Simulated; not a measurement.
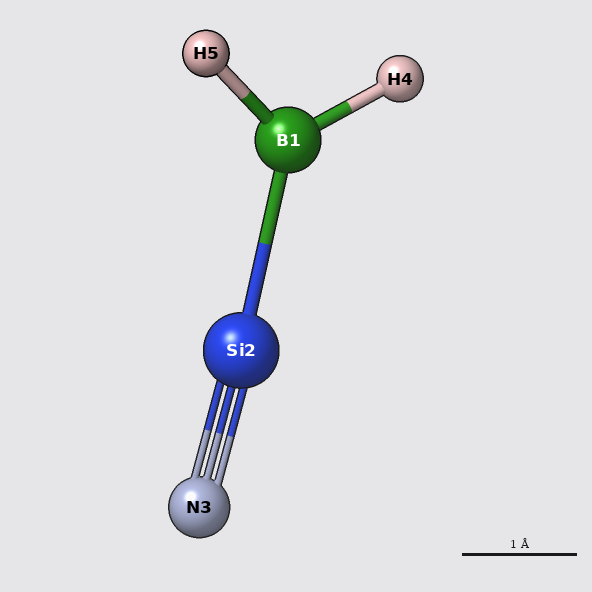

Simulated data, not a measurement (program: the program).

Orthographic view with a scale bar. Geometry: atoms displaced at random (about 0.05 Å) from a stationary point of GFN2-xTB.

Reconstruct the coordinates (Å) as seen: x to the right, y up, z towards the viewer, origin at the mean of the atomic positions.

```xyz
5
BH2NSi
B    0.19   0.75   0.16
Si  -0.23  -1.09  -0.12
N   -0.59  -2.47  -0.53
H    1.17   1.29  -0.21
H   -0.53   1.51   0.71
```

Timing: the CCSD(T)/def2-TZVPP run behind this (5 atoms in its input) took 15 s of wall time on 4 threads (processor not recorded). The program was a development build.
